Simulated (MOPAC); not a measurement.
**AM1 (COSMO benzene) run of C10H8N2 (4,4'-bipyridine)**

Aim: the vertical electron affinity of C10H8N2 (4,4'-bipyridine) at AM1 (COSMO benzene), from 2 runs. 

The results are computed with MOPAC 23.2.5.

6 further runs of the same task are left out: 4 that didn't finish, 2 set aside as unsound or not needed.

### 1 The structure to begin with

C10H8N2 has 20 atoms, charge 0, and is taken as a singlet. As SMILES, `c1cc(-c2ccncc2)ccn1`. Geometry: relaxed at GFN2-xTB. This is one conformer, not always the lowest.

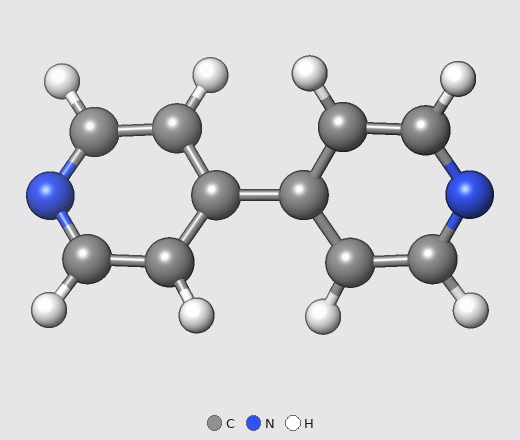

The structure, seen from a chosen angle (carbon grey, nitrogen blue, hydrogen white).

### 2 Energy and gradient at AM1 (COSMO benzene)

mol.mop reads:

```
AM1 EPS=2.27 GEO-OK GRADIENTS 1SCF PRECISE AUX(PRECISION=6) THREADS=1
job C10H8N2
c1cc(-c2ccncc2)ccn1
C 2.036340 1 -2.017560 1 -1.063350 1
C 0.858630 1 -1.610460 1 -0.459190 1
C 0.618040 1 -0.245510 1 -0.312320 1
C -0.615810 1 0.246530 1 0.315960 1
C -1.286030 1 1.361140 1 -0.185100 1
C -2.447210 1 1.778140 1 0.443650 1
N -2.959550 1 1.178270 1 1.504380 1
C -2.324610 1 0.122690 1 1.983710 1
C -1.159840 1 -0.385140 1 1.433260 1
C 1.589460 1 0.635600 1 -0.784610 1
C 2.732590 1 0.115680 1 -1.367840 1
N 2.956600 1 -1.179620 1 -1.508830 1
H 2.257240 1 -3.068200 1 -1.199830 1
H 0.132340 1 -2.336670 1 -0.127300 1
H -0.918630 1 1.877460 1 -1.058860 1
H -2.997300 1 2.637140 1 0.082250 1
H -2.774870 1 -0.337830 1 2.853430 1
H -0.671690 1 -1.241310 1 1.873300 1
H 1.463200 1 1.702470 1 -0.679860 1
H 3.511100 1 0.767180 1 -1.742850 1
```

Run with:

```
mopac mol.mop
```

mol.out:

```text
MOPAC v23.2.5
AM1 CALCULATION RESULTS
[...]
           Empirical Formula: C10 H8 N2  =    20 atoms
      MOLECULAR POINT GROUP   :   D2
[...]
     SCF FIELD WAS ACHIEVED
[...]
          FINAL HEAT OF FORMATION =         71.18972 KCAL/MOL =     297.85778 KJ/MOL
          VAN DER WAALS AREA      =        186.80 SQUARE ANGSTROMS
          DIELECTRIC ENERGY       =         -0.14467 EV
          COSMO AREA              =        186.80 SQUARE ANGSTROMS
          COSMO VOLUME            =        188.93 CUBIC ANGSTROMS
          GRADIENT NORM           =        123.26265          =       27.56237 PER ATOM
          IONIZATION POTENTIAL    =         10.247169 EV
          HOMO LUMO ENERGIES (EV) =        -10.247 -0.588
          NO. OF FILLED LEVELS    =         29
          MOLECULAR WEIGHT        =        156.1866         POINT GROUP:  D2
[...]
                             CARTESIAN COORDINATES
   1    C        2.036340000    -2.017560000    -1.063350000
   2    C        0.858630000    -1.610460000    -0.459190000
   3    C        0.618040000    -0.245510000    -0.312320000
   4    C       -0.615810000     0.246530000     0.315960000
   5    C       -1.286030000     1.361140000    -0.185100000
   6    C       -2.447210000     1.778140000     0.443650000
   7    N       -2.959550000     1.178270000     1.504380000
   8    C       -2.324610000     0.122690000     1.983710000
   9    C       -1.159840000    -0.385140000     1.433260000
  10    C        1.589460000     0.635600000    -0.784610000
  11    C        2.732590000     0.115680000    -1.367840000
  12    N        2.956600000    -1.179620000    -1.508830000
  13    H        2.257240000    -3.068200000    -1.199830000
[...]
              NET ATOMIC CHARGES AND DIPOLE CONTRIBUTIONS
  ATOM NO.   TYPE          CHARGE      No. of ELECS.   s-Pop       p-Pop
    1          C          -0.063428        4.0634     1.22968     2.83375
    2          C          -0.166663        4.1667     1.22001     2.94665
    3          C          -0.009744        4.0097     1.18542     2.82432
    4          C          -0.009818        4.0098     1.18548     2.82434
    5          C          -0.166636        4.1666     1.21997     2.94667
    6          C          -0.063473        4.0635     1.22964     2.83383
    7          N          -0.163956        5.1640     1.69644     3.46752
    8          C          -0.063503        4.0635     1.22962     2.83388
    9          C          -0.166598        4.1666     1.22002     2.94658
   10          C          -0.166562        4.1666     1.21996     2.94660
   11          C          -0.063672        4.0637     1.22966     2.83401
   12          N          -0.164182        5.1642     1.69654     3.46764
[...]
 DIPOLE           X         Y         Z       TOTAL
 POINT-CHG.    -0.003    -0.001     0.003     0.005
 HYBRID         0.003     0.001     0.003     0.004
 SUM            0.001    -0.000     0.006     0.006
[...]
 * JOB ENDED NORMALLY *
[...]
```

Run time: 0.06 s. Hardware: 1 thread of Arm Neoverse N1, shared host.

### 3 The doublet anion at the same level

calc.mop reads:

```
GEO-OK EPS=2.27 PRECISE 1SCF CHARGE=-1 GRADIENTS DOUBLET AM1 AUX(PRECISION=6) T=10M THREADS=1
C10H8N2 charge -1

C 2.036340 1 -2.017560 1 -1.063350 1
C 0.858630 1 -1.610460 1 -0.459190 1
C 0.618040 1 -0.245510 1 -0.312320 1
C -0.615810 1 0.246530 1 0.315960 1
C -1.286030 1 1.361140 1 -0.185100 1
C -2.447210 1 1.778140 1 0.443650 1
N -2.959550 1 1.178270 1 1.504380 1
C -2.324610 1 0.122690 1 1.983710 1
C -1.159840 1 -0.385140 1 1.433260 1
C 1.589460 1 0.635600 1 -0.784610 1
C 2.732590 1 0.115680 1 -1.367840 1
N 2.956600 1 -1.179620 1 -1.508830 1
H 2.257240 1 -3.068200 1 -1.199830 1
H 0.132340 1 -2.336670 1 -0.127300 1
H -0.918630 1 1.877460 1 -1.058860 1
H -2.997300 1 2.637140 1 0.082250 1
H -2.774870 1 -0.337830 1 2.853430 1
H -0.671690 1 -1.241310 1 1.873300 1
H 1.463200 1 1.702470 1 -0.679860 1
H 3.511100 1 0.767180 1 -1.742850 1
```

Run with:

```
mopac calc.mop
```

calc.out (excerpt; [...] marks lines left out):

```text
MOPAC v23.2.5
AM1 CALCULATION RESULTS
[...]
           Empirical Formula: C10 H8 N2  =    20 atoms
      MOLECULAR POINT GROUP   :   D2
[...]
     SCF FIELD WAS ACHIEVED
[...]
          FINAL HEAT OF FORMATION =         24.50263 KCAL/MOL =     102.51902 KJ/MOL
          VAN DER WAALS AREA      =        186.80 SQUARE ANGSTROMS
          DIELECTRIC ENERGY       =         -1.08711 EV
          COSMO AREA              =        186.80 SQUARE ANGSTROMS
          COSMO VOLUME            =        188.93 CUBIC ANGSTROMS
          GRADIENT NORM           =        204.86879          =       45.81005 PER ATOM
          IONIZATION POTENTIAL    =          3.498852 EV
          ALPHA SOMO LUMO (EV)    =         -3.499  2.779
          BETA  SOMO LUMO (EV)    =         -6.690  2.859
          NO. OF ALPHA ELECTRONS  =         30
          NO. OF BETA  ELECTRONS  =         29
          MOLECULAR WEIGHT        =        156.1866         POINT GROUP:  D2
[...]
                             CARTESIAN COORDINATES
   1    C        2.036340000    -2.017560000    -1.063350000
[...]
              NET ATOMIC CHARGES AND DIPOLE CONTRIBUTIONS
  ATOM NO.   TYPE          CHARGE      No. of ELECS.   s-Pop       p-Pop
    1          C          -0.084110        4.0841     1.22205     2.86206
    2          C          -0.226116        4.2261     1.21141     3.01471
    3          C          -0.090650        4.0906     1.17357     2.91708
    4          C          -0.089973        4.0900     1.17365     2.91632
    5          C          -0.226121        4.2261     1.21143     3.01469
    6          C          -0.084298        4.0843     1.22203     2.86227
    7          N          -0.268702        5.2687     1.69291     3.57579
    8          C          -0.084053        4.0841     1.22200     2.86205
    9          C          -0.226236        4.2262     1.21146     3.01478
   10          C          -0.226139        4.2261     1.21139     3.01475
   11          C          -0.084458        4.0845     1.22206     2.86240
   12          N          -0.269317        5.2693     1.69301     3.57630
[...]
 DIPOLE           X         Y         Z       TOTAL
 POINT-CHG.    -0.013     0.002     0.008     0.016
 HYBRID         0.003     0.001     0.002     0.003
 SUM           -0.011     0.003     0.010     0.015
[...]
                    (S**2)  =    0.959292
[...]
 * JOB ENDED NORMALLY *
[...]
```

Run time: 0.13 s. Hardware: 1 thread of Arm Neoverse N1, shared host.

### 4 Results

Level: AM1 (COSMO benzene).

```
                                                  quantity          value
                            singlet C10H8N2: dipole moment         0.01 D
                              singlet C10H8N2: HOMO energy      -10.25 eV
                              singlet C10H8N2: LUMO energy       -0.59 eV
                            singlet C10H8N2: HOMO–LUMO gap        9.66 eV
singlet C10H8N2: heat of formation at this unrelaxed shape  71.2 kcal/mol
                 singlet C10H8N2: largest force on an atom     2.297 eV/Å
                 doublet anion: HOMO energy (over α and β)       -3.50 eV
                 doublet anion: LUMO energy (over α and β)        2.78 eV
  doublet anion: heat of formation at this unrelaxed shape  24.5 kcal/mol
                                       doublet anion: ⟨S²⟩          0.959
                   doublet anion: largest force on an atom     4.274 eV/Å
         vertical electron affinity (to the doublet anion)       2.025 eV
```

In words: At fixed nuclei the extra electron is bound by 2.02 eV (47 kcal/mol). The largest force (singlet C10H8N2) is 2.30 eV/Å: the shape isn't a stationary point for this species at this level. A minimal valence basis can't be trusted even for the sign of an electron affinity. ⟨S²⟩ (doublet anion) is 0.96 where a pure doublet has 0.75: the reference is spin-contaminated.
